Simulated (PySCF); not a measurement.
# C3H8O (methoxyethane): levels of theory compared

We compute a comparison of 6 runs (HF/3-21G, BLYP/6-31G*, CAM-B3LYP/6-31G*, PBE0/6-31G*, SVWN5/6-31G*, CCSD(T)/6-31G*) of C3H8O (methoxyethane). 

The results are computed with PySCF 2.14.0.

## Step 1: The molecule

C3H8O: 12 atoms, total charge 0, spin state singlet. SMILES: `CCOC`. The coordinates come from a PBE0-D4/def2-TZVP relaxation. This is one conformer, not always the lowest.

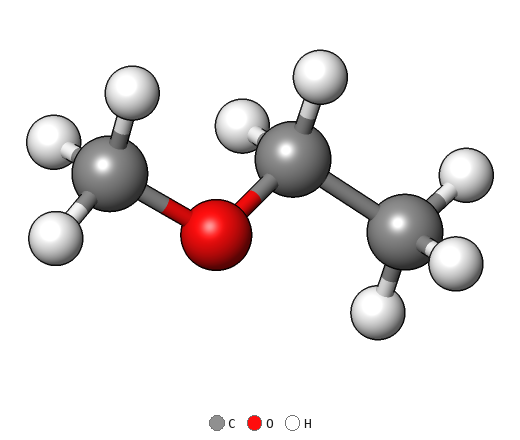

The structure, seen from a chosen angle (carbon grey, oxygen red, hydrogen white).

## Step 2: A single-point energy at HF/3-21G (run 1)

Input file calc.py:

```python
from pyscf import gto, scf

mol = gto.Mole()
mol.atom = '''
C     -2.933611     0.952989     1.386681
C     -0.801622    -0.581847     0.287238
O      1.183724     1.052388    -0.373410
C      3.245227    -0.234326    -1.412192
H     -3.616558     2.332678     0.013417
H     -2.302631     1.970228     3.067026
H     -4.504918    -0.275522     1.916938
H     -1.444507    -1.630456    -1.392728
H     -0.129257    -1.992527     1.663148
H      4.690678     1.161237    -1.868750
H      4.040423    -1.611369    -0.074455
H      2.718560    -1.247408    -3.148473
'''
mol.basis = '3-21g'
mol.unit = 'bohr'
mol.max_memory = 1860
mol.verbose = 3
mol.build()

hf = scf.RHF(mol)
hf.conv_tol = 1e-10
hf.kernel()
if not hf.converged:
    hf = hf.newton().run(hf.mo_coeff, hf.mo_occ)

energy = hf.e_tot
print('E(%s) = %.9f' % ('HF', energy))
```

Run with:

```bash
$ OMP_NUM_THREADS=1 python calc.py
```

The program printed:

```text
converged SCF energy = -192.034733000446
E(HF) = -192.034733000
```

It took 1.1 s on 1 thread of Intel Xeon at 2.70GHz, shared host; peak memory 0.11 GiB.

## Step 3: A single-point energy at BLYP/6-31G(d) (spherical functions) (run 2)

Input file calc.py:

```python
# CCOC
from pyscf import gto, dft

mol = gto.Mole()
mol.atom = [
    ('C', (-1.552400, 0.504300, 0.733800)),
    ('C', (-0.424200, -0.307900, 0.152000)),
    ('O', (0.626400, 0.556900, -0.197600)),
    ('C', (1.717300, -0.124000, -0.747300)),
    ('H', (-1.913800, 1.234400, 0.007100)),
    ('H', (-1.218500, 1.042600, 1.623000)),
    ('H', (-2.383900, -0.145800, 1.014400)),
    ('H', (-0.764400, -0.862800, -0.737000)),
    ('H', (-0.068400, -1.054400, 0.880100)),
    ('H', (2.482200, 0.614500, -0.988900)),
    ('H', (2.138100, -0.852700, -0.039400)),
    ('H', (1.438600, -0.660100, -1.666100)),
]
mol.basis = '6-31g*'
mol.spin = 0
mol.verbose = 3
mol.max_memory = 1860
mol.build()

mf = dft.RKS(mol, xc='blyp')
mf.grids.level = 5
mf.conv_tol = 1e-10
mf.kernel()
if not mf.converged:
    mf = mf.newton().run(mf.mo_coeff, mf.mo_occ)

etot = mf.e_tot
print('E(%s) = %.9f' % ('BLYP', etot))
```

Run with:

```bash
$ OMP_NUM_THREADS=1 python calc.py
```

The program printed:

```text
converged SCF energy = -194.237649601607
E(BLYP) = -194.237649602
```

It took 31 s on 1 thread of Intel Xeon at 2.70GHz, shared host; peak memory 0.37 GiB.

Runs 3 to 5 aren't shown in full; the table further down has their settings and results.

## Step 4: A single-point energy at CCSD(T)/6-31G(d) (spherical functions) (run 6)

Input file mol.xyz:

```xyz
12
C3H8O
C     -1.552400     0.504300     0.733800
C     -0.424200    -0.307900     0.152000
O      0.626400     0.556900    -0.197600
C      1.717300    -0.124000    -0.747300
H     -1.913800     1.234400     0.007100
H     -1.218500     1.042600     1.623000
H     -2.383900    -0.145800     1.014400
H     -0.764400    -0.862800    -0.737000
H     -0.068400    -1.054400     0.880100
H      2.482200     0.614500    -0.988900
H      2.138100    -0.852700    -0.039400
H      1.438600    -0.660100    -1.666100
```

Input file job.py:

```python
from pyscf import gto, scf, cc

system = gto.M(
    atom='mol.xyz',
    max_memory=1860,
    verbose=4,
    basis='6-31g*',
)

calc0 = scf.RHF(system)
calc0.conv_tol = 1e-10
calc0.kernel()
if not calc0.converged:
    calc0 = calc0.newton().run(calc0.mo_coeff, calc0.mo_occ)

mycc = cc.CCSD(calc0, frozen=4)
mycc.kernel()
e_t = mycc.ccsd_t()
etot = mycc.e_tot + e_t
print('E(%s) = %.9f' % ('CCSD(T)', etot))
```

Run with:

```bash
$ OMP_NUM_THREADS=1 python job.py
```

The program printed:

```text
PySCF version 2.14.0

[... 66 lines left out ...]
converged SCF energy = -193.102872717114
[... 1 line left out ...]
******** <class 'pyscf.cc.ccsd.CCSD'> ********
CC2 = 0
CCSD nocc = 13, nmo = 68
frozen orbitals 4
max_cycle = 50
direct = 0
conv_tol = 1e-07
conv_tol_normt = 1e-05
diis_space = 6
diis_start_cycle = 0
diis_start_energy_diff = 1e+09
Init t2, MP2 energy = -193.66727906436  E_corr(MP2) -0.564406347245962
Init E_corr(CCSD) = -0.564406347246204
cycle = 1  E_corr(CCSD) = -0.591259920220284  dE = -0.026853573  norm(t1,t2) = 0.0575005
cycle = 2  E_corr(CCSD) = -0.606107159708329  dE = -0.0148472395  norm(t1,t2) = 0.0168898
cycle = 3  E_corr(CCSD) = -0.609167583627932  dE = -0.00306042392  norm(t1,t2) = 0.00721248
cycle = 4  E_corr(CCSD) = -0.610937895508198  dE = -0.00177031188  norm(t1,t2) = 0.00244401
cycle = 5  E_corr(CCSD) = -0.610923569907436  dE = 1.43256008e-05  norm(t1,t2) = 0.000552524
cycle = 6  E_corr(CCSD) = -0.610887155050628  dE = 3.64148568e-05  norm(t1,t2) = 0.000162665
cycle = 7  E_corr(CCSD) = -0.610888328800808  dE = -1.17375018e-06  norm(t1,t2) = 5.28112e-05
cycle = 8  E_corr(CCSD) = -0.610890427786512  dE = -2.0989857e-06  norm(t1,t2) = 1.68701e-05
cycle = 9  E_corr(CCSD) = -0.610889480759435  dE = 9.47027077e-07  norm(t1,t2) = 5.63745e-06
cycle = 10  E_corr(CCSD) = -0.610889546994392  dE = -6.62349564e-08  norm(t1,t2) = 2.19776e-06
CCSD converged
E(CCSD) = -193.7137622641088  E_corr = -0.6108895469943916
CCSD(T) correction = -0.0151701435669736
E(CCSD(T)) = -193.728932408
```

Run time: 20 s. Hardware: 1 thread of Intel Xeon at 2.70GHz, shared host; peak memory 0.29 GiB.

## Step 5: The series

```
run                                   level  integration grid  frozen core orbitals  energy (Eh)  dipole moment (D) of the reference  HOMO energy (eV)  LUMO energy (eV)  wall time
  1                                HF/3-21G                 –                     –  -192.034733                                1.61            -11.03              7.15      1.1 s
  2       BLYP/6-31G* (spherical functions)                 5                     –  -194.237650                                1.00             -5.27              1.94       31 s
  3  CAM-B3LYP/6-31G* (spherical functions)                 5                     –  -194.236401                                1.17             -8.49              3.94       35 s
  4       PBE0/6-31G* (spherical functions)                 5                     –  -194.106056                                1.15             -7.07              2.89       30 s
  5      SVWN5/6-31G* (spherical functions)                 5                     –  -192.647324                                1.04             -5.45              1.64       17 s
  6    CCSD(T)/6-31G* (spherical functions)                 –                     4  -193.728932                                1.39            -11.29              6.41       20 s
```

## Step 6: Outcome

```
                                          quantity          value
                               run 6: total energy  -193.72893 Eh
       run 6: dipole moment (Hartree–Fock density)         1.39 D
        run 6: HOMO energy (Hartree–Fock orbitals)      -11.29 eV
        run 6: LUMO energy (Hartree–Fock orbitals)        6.41 eV
      run 6: HOMO–LUMO gap (Hartree–Fock orbitals)       17.70 eV
run 6: correlation energy (4 core orbitals frozen)     -626.1 mEh
                             run 6: (T) correction     -15.17 mEh
                              run 6: T1 diagnostic          0.009
```

**Reading.** Among the runs that give it from their own density at one geometry, the dipole moment runs from 1.00 D (BLYP/6-31G*) to 1.61 D (HF/3-21G). The two ends differ in method and basis. Among the like runs compared (one geometry, species and surroundings), the HOMO–LUMO gap runs from 7.09 eV (SVWN5/6-31G*) to 18.18 eV (HF/3-21G). Totals of different functionals can't be ranked against each other. All runs together took 2.2 min, the longest 35 s.
